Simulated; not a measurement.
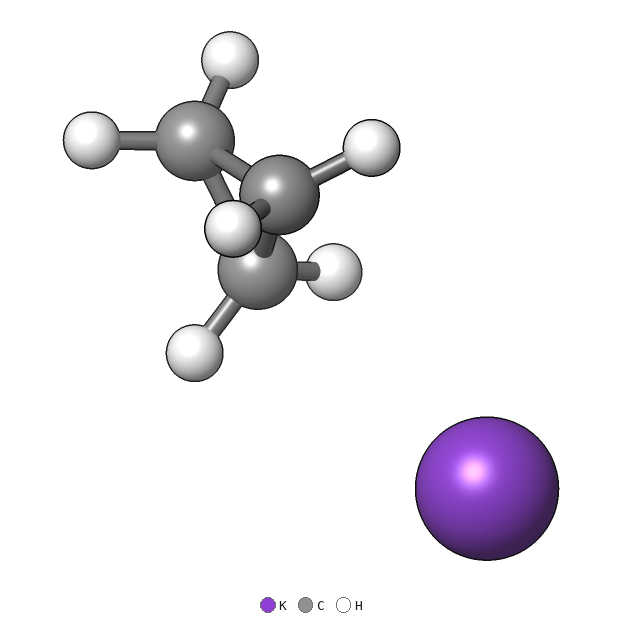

The picture shows the input geometry.

Input file:

```yaml
crystal:
  periodic: [false, false, false]
  atoms:
    - {symbol: K, position_ang: [-0.037700, -0.087900, -3.581000]}
    - {symbol: C, position_ang: [-0.084100, -0.034500, 1.234300]}
    - {symbol: C, position_ang: [-0.205600, -0.672700, -0.117500]}
    - {symbol: C, position_ang: [0.310600, 0.750500, 0.029000]}
    - {symbol: H, position_ang: [-0.996600, 0.236500, 1.741700]}
    - {symbol: H, position_ang: [0.699000, -0.395300, 1.883400]}
    - {symbol: H, position_ang: [-1.217300, -0.839500, -0.475000]}
    - {symbol: H, position_ang: [0.498200, -1.465600, -0.340800]}
    - {symbol: H, position_ang: [1.365600, 0.934800, -0.117700]}
    - {symbol: H, position_ang: [-0.332100, 1.573600, -0.256300]}
basis:
  gaussian: {orbitals: def2-SVP}
total_charge: 1
hamiltonian: {xc: pbe, dispersion: d4}
relax: {f_tol: 0.03, max_steps: 250}
```

Command:

```sh
dft run in.yaml --threads 4 --pin off --events-out ev --progress --plain --max-ram 9574MiB
```

What the program printed (its end):

```
mean field -19513.34324361 eV, -717.1021375837 hartree, gradient 1.5e-5 eV, S^2 0.000000; 1 other end points of the search recorded, 0 dependent functions left out
the calculation of the forces begins
reference -19513.34331848 eV, -717.1021403348 hartree; 21, 21 occupied and 75, 75 virtual orbitals, 1098 factors
Total energy: -19513.55608366 eV, -717.1099593113 hartree
Atom 0 at     0.151744     0.075940    -3.552813 Å, force     0.000562    -0.000403    -0.001037 eV/Å
Atom 1 at    -0.058365    -0.023844     1.245367 Å, force    -0.000140     0.000062     0.001066 eV/Å
Atom 2 at    -0.258741    -0.719707    -0.075358 Å, force     0.000068    -0.000136    -0.000596 eV/Å
Atom 3 at     0.268325     0.718834    -0.023677 Å, force    -0.000144     0.000236    -0.000060 eV/Å
Atom 4 at    -0.954324     0.284389     1.804788 Å, force     0.000098    -0.000162     0.000011 eV/Å
Atom 5 at     0.779302    -0.353440     1.878112 Å, force     0.000360    -0.000236    -0.000610 eV/Å
Atom 6 at    -1.298689    -0.896607    -0.399195 Å, force    -0.000204     0.000414     0.000527 eV/Å
Atom 7 at     0.440437    -1.535437    -0.326820 Å, force    -0.000202    -0.000046     0.000135 eV/Å
Atom 8 at     1.334445     0.904645    -0.239035 Å, force    -0.000059     0.000214     0.000211 eV/Å
Atom 9 at    -0.404134     1.545128    -0.311269 Å, force    -0.000340     0.000058     0.000353 eV/Å
Dipole moment:     0.078411     0.039276    -1.837334 e Å
```

Timing: the calculation behind this (10 atoms in its input) took 7.5 s on 4 threads of Intel Xeon Platinum 8488C. The host was shared with other jobs. The program was a development build.
